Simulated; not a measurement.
# Gap series from V(100) / 4.0 Å vacuum / V(100)

Wanted: the decay constant and apparent barrier from a series of gaps about V(100) / 4.0 Å vacuum / V(100).

Calculated with an electronic-structure code; plane-wave DFT, PBE, PAW files; density and current solved under bias between two reservoirs (Landauer), atoms on ideal sites; PAW set soft_1.

## (1) The starting structure

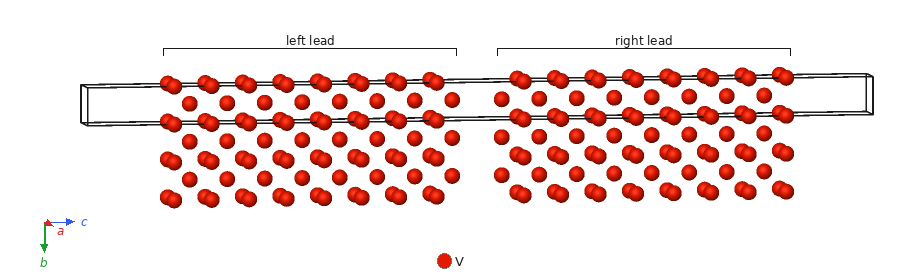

The cell as given, from the side, with the c axis across the page (vanadium red). 1×3×1 cells are drawn. Some periodic images of atoms are drawn too.

The cell holds 32 atoms: 32 V. Its edges and angles: a = 3.026 Å, b = 3.026 Å, c = 63.390 Å, α = 90.0°, β = 90.0°, γ = 90.0°. It derives from V. Regions: left lead, 16 atoms (16 V); right lead, 16 atoms (16 V). Vacuum lies along c.

## (2) The sweep at 4.0 Å

The density is solved on a 6×6 mesh with one point along the slab's normal, since vacuum closes the cell; the transmission takes a finer 14×14 mesh, because tunnelling weighs small parts of the zone. The current is taken at 300 K, and the energy step of 0.036 eV resolves that Fermi function; the density is filled with the wider smearing of 0.1 eV, which the coarser mesh needs. The outer part of each lead acts as a reservoir.

File input.yaml:

```yaml
crystal:
  lattice:
    - [3.026, 0.0, 0.0]
    - [0.0, 3.026, 0.0]
    - [0.0, 0.0, 63.39]
  atoms:
    - { symbol: V, position: [0.0, 0.0, 0.1104275122] }
    - { symbol: V, position: [0.5, 0.5, 0.1342956302] }
    - { symbol: V, position: [0.0, 0.0, 0.1581637482] }
    - { symbol: V, position: [0.5, 0.5, 0.1820318662] }
    - { symbol: V, position: [0.0, 0.0, 0.2058999842] }
    - { symbol: V, position: [0.5, 0.5, 0.2297681022] }
    - { symbol: V, position: [0.0, 0.0, 0.2536362202] }
    - { symbol: V, position: [0.5, 0.5, 0.2775043382] }
    - { symbol: V, position: [0.0, 0.0, 0.3013724562] }
    - { symbol: V, position: [0.5, 0.5, 0.3252405742] }
    - { symbol: V, position: [0.0, 0.0, 0.3491086922] }
    - { symbol: V, position: [0.5, 0.5, 0.3729768102] }
    - { symbol: V, position: [0.0, 0.0, 0.3968449282] }
    - { symbol: V, position: [0.5, 0.5, 0.4207130462] }
    - { symbol: V, position: [0.0, 0.0, 0.4445811642] }
    - { symbol: V, position: [0.5, 0.5, 0.4684492822] }
    - { symbol: V, position: [0.5, 0.5, 0.5315507178] }
    - { symbol: V, position: [0.0, 0.0, 0.5554188358] }
    - { symbol: V, position: [0.5, 0.5, 0.5792869538] }
    - { symbol: V, position: [0.0, 0.0, 0.6031550718] }
    - { symbol: V, position: [0.5, 0.5, 0.6270231898] }
    - { symbol: V, position: [0.0, 0.0, 0.6508913078] }
    - { symbol: V, position: [0.5, 0.5, 0.6747594258] }
    - { symbol: V, position: [0.0, 0.0, 0.6986275438] }
    - { symbol: V, position: [0.5, 0.5, 0.7224956618] }
    - { symbol: V, position: [0.0, 0.0, 0.7463637798] }
    - { symbol: V, position: [0.5, 0.5, 0.7702318978] }
    - { symbol: V, position: [0.0, 0.0, 0.7941000158] }
    - { symbol: V, position: [0.5, 0.5, 0.8179681338] }
    - { symbol: V, position: [0.0, 0.0, 0.8418362518] }
    - { symbol: V, position: [0.5, 0.5, 0.8657043698] }
    - { symbol: V, position: [0.0, 0.0, 0.8895724878] }
kpoints:
  mp_grid: { grid: [6, 6, 1] }
hamiltonian:
  xc: pbe
  pseudopotentials: { kind: paw, paw: { folder: soft_1 } }
scf:
  occupations: { method: fermi_dirac, width: 0.1 }
  max_iter: 80
output:
  current_voltage:
    leads: [[7, 9], [23, 25]]
    bias: [0.4, 0.8]
    kmesh: [14, 14]
    de: 0.036
    electrode_ends: [15, 16]
  write_potential: true
  write_density: true
  volumetric_format: npy
  elf: true
```

On the command line:

```console
$ dft run input.yaml --threads 4 --pin off --max-ram 15360MiB --backend cpu --events-out ev --progress --plain --runs-dir out
```

Numbers of over 12 decimals in the logs are rounded to 6 here.

Output:

```text
Engine: dft, x86_64-unknown-linux-gnu
Pseudopotentials: kind: paw
Pseudopotential: V, paw, valence charge 13, recommended cutoff 420 eV (normal), soft_1/V.paw
Functional definition: PBE
  parameter kappa = 0.804
  parameter beta = 0.066725
  exchange = pbe_x(kappa = kappa, mu = beta*pi^2/3)
  correlation = pbe_c(beta = beta)
Crystal: 32 atoms, lattice volume = 580.442 Å³
Basis set: ecut = 420 eV, 11179 PW (Γ)
Bands: 250, of which v1, the nominal top of the filled ones, is band 208 counted from 1 (207 counted from 0)
Symmetry: 16 space group operations
Space group: P4/mmm (ITA 123), of the structure as read, at distance tolerance 8.3e-5 Å
k-points: 10 of 36
Non-local potential: V, projectors of the file, l = 0: 3, l = 1: 2, l = 2: 3, l = 3: 1
PAW form: soft (Blöchl's): semilocal exchange-correlation on the pseudo side does not see the compensation charge
PAW one-centre angular grid: V, 590 points (default); XC on 64 Gauss nodes
Initial density: superposition of atomic densities (neutral atoms: chi_scale 0, normalization atom)
Initial wavefunctions: pseudopotential atomic-orbital guess
Functional: x = pbe(κ = 0.804, μ = 0.219515), c = pbe(β = 0.066725)
SCF iter   1: F=—  HF=-93218.399726 eV  |F-HF|=—  |Δ(HF+E_count)|=         —  Δρ=1.11e-1  dr2=1.54e3  ethr=3.10e-3  ⟨swp⟩=8.5  Hψ=10246  notcnv=0
preconditioner: auto → LDOS  [metal: Δε(μ)=0.004 eV  Ē_g=3.411 eV  σ=0.100 eV  W_gap=0.01  n_scr=176 (ndim 8)  ℏωp=19.5 eV  f_vac=0.182  D(μ)=34.44/eV (n_scr^D=386)  β→1.0]
SCF iter   2: F=—  HF=-93254.966438 eV  |F-HF|=—  |Δ(HF+E_count)|=    3.66e1  Δρ=2.69e-1  dr2=7.29e3  ethr=3.10e-3  ⟨swp⟩=17.8  Hψ=27509  notcnv=0  defer=3  recentre
SCF iter   3: F=—  HF=-93198.707233 eV  |F-HF|=—  |Δ(HF+E_count)|=    5.63e1  Δρ=7.66e-2  dr2=4.69e2  ethr=3.10e-3  ⟨swp⟩=16.2  Hψ=15966  notcnv=0  defer=24
SCF iter   4: F=—  HF=-93194.652786 eV  |F-HF|=—  |Δ(HF+E_count)|=    4.05e0  Δρ=2.90e-2  dr2=1.12e2  ethr=3.10e-3  ⟨swp⟩=10.4  Hψ=7962  notcnv=0  defer=24
SCF iter   5: F=—  HF=-93193.446028 eV  |F-HF|=—  |Δ(HF+E_count)|=    1.21e0  Δρ=1.21e-2  dr2=2.72e1  ethr=3.10e-3  ⟨swp⟩=5.7  Hψ=5425  notcnv=0  defer=2
SCF iter   6: F=—  HF=-93192.234227 eV  |F-HF|=—  |Δ(HF+E_count)|=    1.21e0  Δρ=8.86e-3  dr2=6.59e0  ethr=3.10e-3  ⟨swp⟩=3.8  Hψ=3794  notcnv=1
SCF iter   7: F=—  HF=-93192.165194 eV  |F-HF|=—  |Δ(HF+E_count)|=   6.90e-2  Δρ=9.22e-3  dr2=4.79e0  ethr=1.58e-3  ⟨swp⟩=7.5  Hψ=5464  notcnv=0  defer=8
SCF iter   8: F=—  HF=-93192.143130 eV  |F-HF|=—  |Δ(HF+E_count)|=   2.21e-2  Δρ=4.26e-3  dr2=8.35e-1  ethr=1.15e-3  ⟨swp⟩=4.3  Hψ=3247  notcnv=0
SCF iter   9: F=—  HF=-93192.127877 eV  |F-HF|=—  |Δ(HF+E_count)|=   1.53e-2  Δρ=8.06e-4  dr2=5.58e-2  ethr=2.01e-4  ⟨swp⟩=2.0  Hψ=3047  notcnv=0
SCF iter  10: F=—  HF=-93192.125440 eV  |F-HF|=—  |Δ(HF+E_count)|=   2.44e-3  Δρ=3.23e-4  dr2=1.13e-2  ethr=1.34e-5  ⟨swp⟩=2.1  Hψ=3189  notcnv=0
SCF iter  11: F=—  HF=-93192.125198 eV  |F-HF|=—  |Δ(HF+E_count)|=   2.41e-4  Δρ=1.64e-4  dr2=3.96e-3  ethr=2.72e-6  ⟨swp⟩=2.3  Hψ=3208  notcnv=0
SCF iter  12: F=—  HF=-93192.125186 eV  |F-HF|=—  |Δ(HF+E_count)|=   1.25e-5  Δρ=6.12e-5  dr2=4.92e-4  ethr=9.52e-7  ⟨swp⟩=1.9  Hψ=3145  notcnv=0
SCF iter  13: F=—  HF=-93192.125213 eV  |F-HF|=—  |Δ(HF+E_count)|=   2.66e-5  Δρ=2.22e-5  dr2=1.06e-5  ethr=1.18e-7  ⟨swp⟩=2.3  Hψ=3780  notcnv=0
SCF iter  14: F=—  HF=-93192.125929 eV  |F-HF|=—  |Δ(HF+E_count)|=   7.17e-4  Δρ=4.92e-6  dr2=7.36e-7  ethr=2.56e-9  ⟨swp⟩=2.9  Hψ=4181  notcnv=0
SCF iter  15: F=-93192.125930 eV  HF=-93192.125930 eV  |F-HF|=2.38e-8  |Δ(HF+E_count)|=   1.10e-7  Δρ=2.23e-6  dr2=5.10e-8  ethr=2.40e-11  ⟨swp⟩=37.3  Hψ=14823  notcnv=0
SCF 1 converged in 15 iterations: F = -93192.125930 eV  dr2 = 5.10e-8
  greatest PAW one-centre occupation: 1.000 electrons in one spin orbital (limit 2), on the V atom at site 17 (counted from 0), in its partial waves of l = 0
bias +0 V, iteration  1: dr2 2.40e-1 eV, mean Fermi level 11.4903 eV
bias +0 V, iteration  2: dr2 2.37e-3 eV, mean Fermi level 11.4915 eV
bias +0 V, iteration  3: dr2 5.95e-4 eV, mean Fermi level 11.4901 eV
bias +0 V, iteration  4: dr2 6.68e-5 eV, mean Fermi level 11.4909 eV
bias +0 V, iteration  5: dr2 2.79e-5 eV, mean Fermi level 11.4910 eV
bias +0 V, iteration  6: dr2 5.90e-6 eV, mean Fermi level 11.4911 eV
bias +0 V, iteration  7: dr2 1.46e-7 eV, mean Fermi level 11.4911 eV
bias +0 V, iteration  8: dr2 4.52e-8 eV, mean Fermi level 11.4912 eV
bias +0.4 V, iteration  1: dr2 1.84e3 eV, mean Fermi level 11.5069 eV
bias +0.4 V, iteration  2: dr2 2.01e2 eV, mean Fermi level 11.4954 eV
bias +0.4 V, iteration  3: dr2 2.03e1 eV, mean Fermi level 11.4877 eV
bias +0.4 V, iteration  4: dr2 5.24e-2 eV, mean Fermi level 11.4912 eV
bias +0.4 V, iteration  5: dr2 1.98e-3 eV, mean Fermi level 11.4909 eV
bias +0.4 V, iteration  6: dr2 3.97e-4 eV, mean Fermi level 11.4907 eV
bias +0.4 V, iteration  7: dr2 7.77e-5 eV, mean Fermi level 11.4906 eV
bias +0.4 V, iteration  8: dr2 4.33e-6 eV, mean Fermi level 11.4906 eV
bias +0.4 V, iteration  9: dr2 5.56e-7 eV, mean Fermi level 11.4905 eV
bias +0.4 V, iteration 10: dr2 1.22e-7 eV, mean Fermi level 11.4905 eV
bias +0.4 V, iteration 11: dr2 7.48e-8 eV, mean Fermi level 11.4905 eV
bias +0.8 V, iteration  1: dr2 3.40e0 eV, mean Fermi level 11.4849 eV
bias +0.8 V, iteration  2: dr2 8.35e-1 eV, mean Fermi level 11.4847 eV
bias +0.8 V, iteration  3: dr2 1.37e-1 eV, mean Fermi level 11.4837 eV
bias +0.8 V, iteration  4: dr2 1.15e-2 eV, mean Fermi level 11.4850 eV
bias +0.8 V, iteration  5: dr2 3.90e-4 eV, mean Fermi level 11.4846 eV
bias +0.8 V, iteration  6: dr2 6.42e-4 eV, mean Fermi level 11.4843 eV
bias +0.8 V, iteration  7: dr2 1.82e-5 eV, mean Fermi level 11.4845 eV
bias +0.8 V, iteration  8: dr2 3.01e-6 eV, mean Fermi level 11.4845 eV
bias +0.8 V, iteration  9: dr2 8.36e-7 eV, mean Fermi level 11.4845 eV
bias +0.8 V, iteration 10: dr2 5.90e-7 eV, mean Fermi level 11.4844 eV
bias +0.8 V, iteration 11: dr2 4.36e-8 eV, mean Fermi level 11.4844 eV
transmission: 108 of 1008 steps passed
transmission: 204 of 1008 steps passed
[...]
transmission: 1008 of 1008 steps passed
WARN: The output density's exchange-correlation potential varies sharply where the density is thin. Do not read a vacuum level from v_tot or v_xc, or from such a field of the output density. On a cell that repeats whose density bears no net charge and no dipole along the vacuum's axis use v_es (v_loc + v_h of the components); under efield.dipole_correction with no amplitude use v_es + v_field, which holds any externa [...]
SCF converged after 15 iterations
Free energy (F): -93192.125930 eV
Harris-Foulkes:  -93192.125930 eV  (|F-HF|=2.38e-8)
Internal energy: -93190.292665 eV  (E = F + TS)
E sigma→0 (E₀):  -93191.209297 eV
Entropy (-TS):   -1.833265 eV (-57.290 meV/atom)
Fermi energy:    11.486960 eV
--- Per-component energies (eV) ---
  E_band       = -6755.478628
  E_kinetic    = 9422.791506
  E_local      = -622847.415402  (includes V_loc(G=0)·N_el)
  E_nonlocal   = 2602.534222
  E_hartree    = 307736.934258
  E_xc         = -3666.747103
  E_vxc        = -4637.285716  (∫ρ·V_xc dr)
  E_paw        = -36002.715877  (= ΣΔE_a)
  E_vpaw       = -6770.080109  (= ΣTr[D̂ρ^β])
  E_aug_tail   = 0.031866  (compensation charges beyond the density's cutoff)
  E_ewald      = 249564.293864
  E_smearing   = -1.833265  (= −TS)
  E_closure    = 0.000000  (closes the sum)
  Σ components = -93192.125930   (vs F -93192.125930, Δ=0.00e0)
--- Band table (eV; the first three rows and the last of 10) ---
  k-point 0: bands = [... 204 lower, 11.8891, 11.9018, 11.9018, 11.9037, 11.9037, 11.9276, 11.9277, 12.0014, ... 38 higher]
  k-point 1: bands = [... 204 lower, 11.6620, 11.7323, 11.7572, 11.7824, 11.7997, 11.8016, 11.8299, 11.8337, ... 38 higher]
  k-point 2: bands = [... 204 lower, 11.5725, 11.5925, 11.6784, 11.6973, 11.7060, 11.7071, 11.7092, 11.7112, ... 38 higher]
  k-point 9: bands = [... 204 lower, 11.3730, 11.3730, 11.3883, 11.3883, 11.7988, 11.7988, 11.8170, 11.8170, ... 38 higher]
--- Current–voltage curve ---
  leads      : [7, 9] from 7.00 to 29.69 and [23, 25] from 33.70 to 56.39 Å, reservoirs outside 21.44 and 41.95
  electrodes : end at 29.69 and 33.70 Å
  density    : 491 bands, filled at a thermal energy of 1.000e-1 eV; current at 300 K
  bias (V)   current (A)   every other point   every other energy   edges, levels   drop (V)   electrons moved   misfit (meV)   iterations
        +0      0.0000e0            0.0000e0             0.0000e0        0.0000e0     +0.000            0.00e0           36.1   8
      +0.4     8.7472e-6           7.4821e-6            8.7461e-6       7.7813e-8     +0.370           2.31e-3           40.9   11
      +0.8     1.0868e-5           7.7633e-6            1.0952e-5       1.5303e-7     +0.754           9.09e-4           39.6   11
  At 0 V the conductance is 2.9192e-5 S, 3.1881e14 S/m².
```

Run time: 12 min. Hardware: 4 threads of Intel Xeon Platinum 8488C (Sapphire Rapids), shared host; peak memory 8.4 GiB; 47 min of CPU time.

This run has no spin polarisation, although V can carry a moment.

This step gave:

* free energy: -93192.1259 eV
* energy at zero smearing: -93191.2093 eV
* Fermi energy: 11.49 eV
* conductance at 0 V: 3.19e14 S/m²
* conductance at 0 V per cell: 0.3768 G₀
* current at 0.4 V: 8.75e-6 A
* voltage drop at 0.4 V: 0.3700 V
* current at 0.8 V: 1.09e-5 A
* voltage drop at 0.8 V: 0.7544 V
* cell area: 9.157 Å²
* I/V at the lowest positive bias, per cell: 0.2822 G₀

Cell area 9.157 Å². Table of current through one cell, I by bias:

| bias (V) | current through one cell, I (μA) |
| --- | --- |
| 0.000 | 0 |
| 0.400 | 8.75 |
| 0.800 | 10.9 |

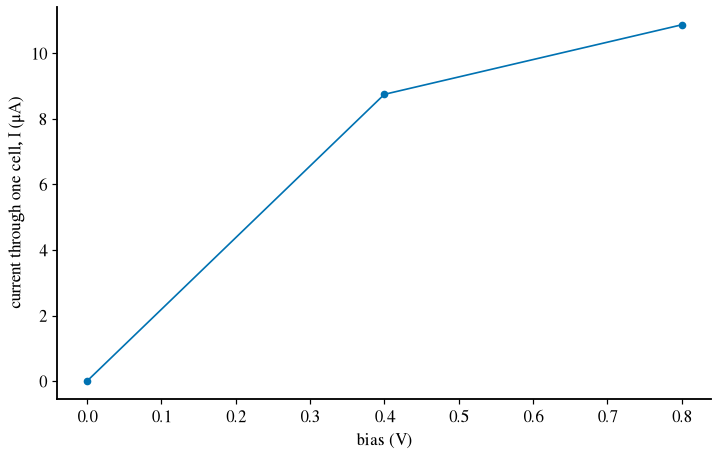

Current through one cell, I against bias.

Curves for up to five of the biases; the window between the two Fermi levels is ±V/2. Table of transmission per spin, zone mean by energy, zero at the mean Fermi level; read off at these points:

| energy (eV) | 0 V | 0.4 V | 0.8 V |
| --- | --- | --- | --- |
| -0.684 | - | - | 0.151 |
| -0.612 | - | - | 0.187 |
| -0.540 | - | - | 0.138 |
| -0.432 | - | 0.148 | 0.153 |
| -0.360 | - | 0.162 | 0.194 |
| -0.288 | 0.231 | 0.150 | 0.172 |
| -0.216 | 0.296 | 0.182 | 0.107 |
| -0.108 | 0.314 | 0.219 | 0.114 |
| -0.036 | 0.368 | 0.281 | 0.121 |
| 0.000 | 0.372 | 0.283 | 0.123 |
| 0.036 | 0.388 | 0.349 | 0.107 |
| 0.108 | 0.433 | 0.363 | 0.235 |
| 0.216 | 0.340 | 0.281 | 0.216 |
| 0.288 | 0.398 | 0.213 | 0.221 |
| 0.360 | - | 0.180 | 0.190 |
| 0.432 | - | 0.182 | 0.165 |
| 0.540 | - | - | 0.171 |
| 0.612 | - | - | 0.187 |
| 0.684 | - | - | 0.168 |

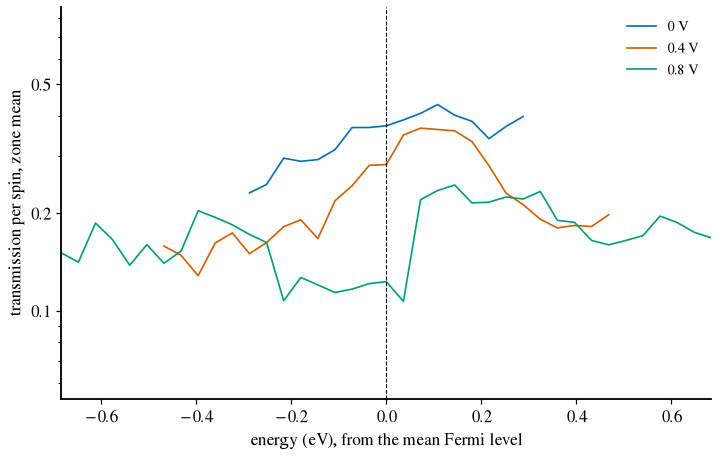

Transmission per spin, zone mean against energy.

Open channels of the leads at 0 V, zone mean against energy, zero at the Fermi level:

| energy (eV) | channels left | channels right |
| --- | --- | --- |
| -0.288 | 2.65 | 2.65 |
| -0.252 | 2.83 | 2.83 |
| -0.216 | 2.93 | 2.93 |
| -0.180 | 2.81 | 2.81 |
| -0.144 | 2.81 | 2.81 |
| -0.108 | 2.73 | 2.73 |
| -0.072 | 2.65 | 2.65 |
| -0.036 | 2.55 | 2.55 |
| 0.000 | 2.42 | 2.42 |
| 0.036 | 2.34 | 2.34 |
| 0.072 | 2.30 | 2.30 |
| 0.108 | 2.28 | 2.28 |
| 0.144 | 2.12 | 2.12 |
| 0.180 | 2.08 | 2.08 |
| 0.216 | 1.91 | 1.91 |
| 0.252 | 1.83 | 1.83 |
| 0.288 | 1.69 | 1.69 |

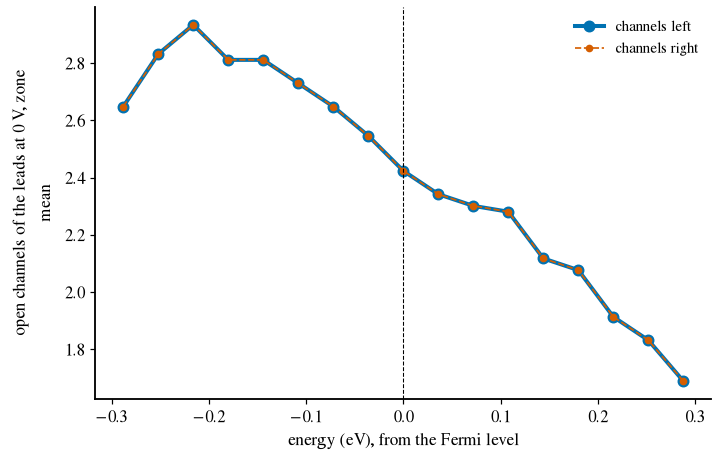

Open channels of the leads at 0 V, zone mean, plotted against energy.

Table of Hartree potential energy less that at 0 V, planar mean by z:

| z (Å) | 0.4 V (eV) | 0.8 V (eV) |
| --- | --- | --- |
| 5 | 0.196 | 0.387 |
| 10 | 0.199 | 0.393 |
| 15 | 0.195 | 0.388 |
| 20 | 0.187 | 0.371 |
| 25 | 0.183 | 0.361 |
| 30 | 0.127 | 0.305 |
| 35 | -0.145 | -0.288 |
| 40 | -0.182 | -0.388 |
| 45 | -0.193 | -0.398 |
| 50 | -0.200 | -0.405 |
| 55 | -0.201 | -0.407 |
| 60 | -0.142 | -0.289 |

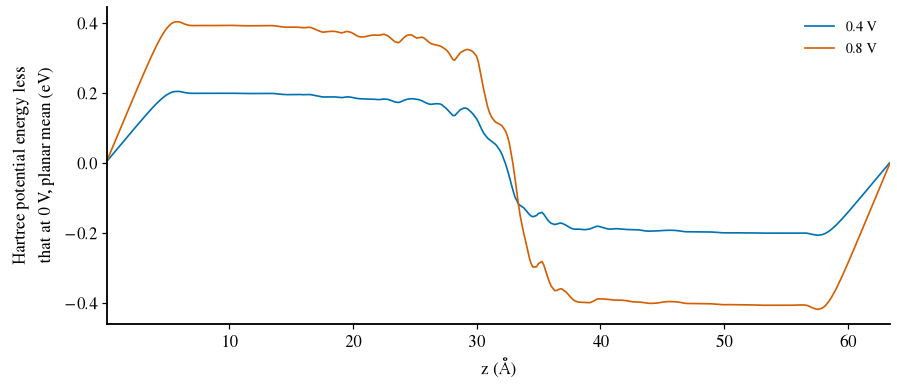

Hartree potential energy less that at 0 V, planar mean against z.

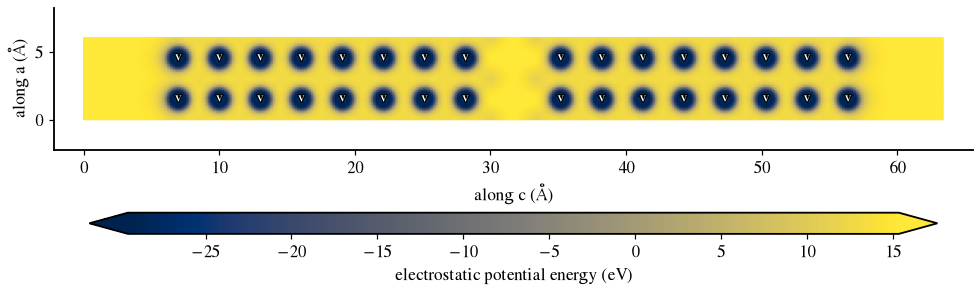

Electrostatic potential energy in the ca plane at fractional y = 0.000, with atoms of V within 0.2 Å of it. With pseudopotentials it is smooth inside the atoms' cores, unlike the true potential. The map starts off the cell's origin, so that atoms lie inside it.

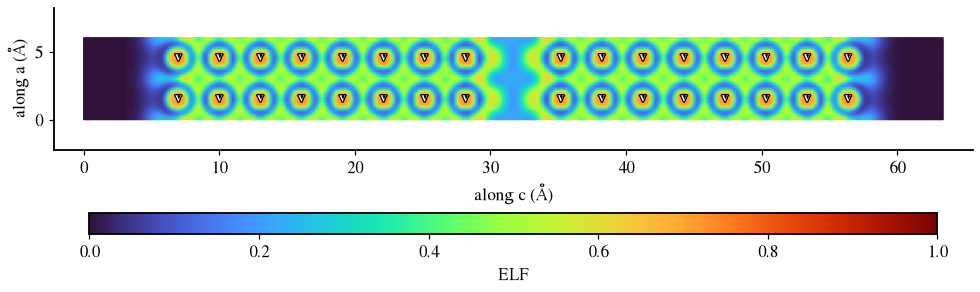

ELF in the ca plane at fractional y = 0.000, with atoms of V within 0.2 Å of it. It is the smooth field of the valence electrons, not physical close to the nuclei. The map starts off the cell's origin, so that atoms lie inside it.

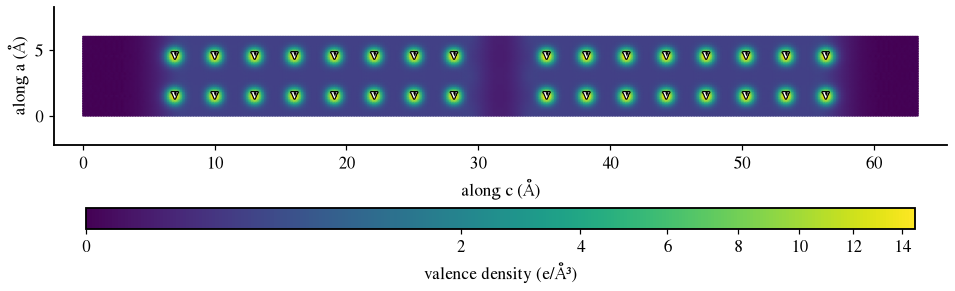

Valence density in the ca plane at fractional y = 0.000, with atoms of V within 0.2 Å of it. It is the smooth field of the valence electrons, not physical close to the nuclei. The map starts off the cell's origin, so that atoms lie inside it. The colour scale is stretched toward low values.

I/V at 0.4 V is 0.2822 G0 per cell. The conductance at 0 V is 1.3 times that: the 0 V transmission averaged over ±0.2 eV is 0.37; the step from there to 0.28 is the change of the transmission under bias.

By hand: at 0.8 V the transmission averages 0.176 per spin between −V/2 and V/2, so I ≈ G0 T V = 7.748×10⁻⁵ S × 0.176 × 0.8 V = 1.1e-5 A, against 1.1e-5 A from the program's sum.

(Part 1 of 2 ends here.)

[Logs are printed without paths, hosts, clocks, repeated set-up lines and the standing remarks that a program may print on its own settings, such as how far it seeks lower states.]

[Hosts, paths, dates, database ids (printed as entryN), source tags and the programs' standing remarks are cut or masked in the printed files.]
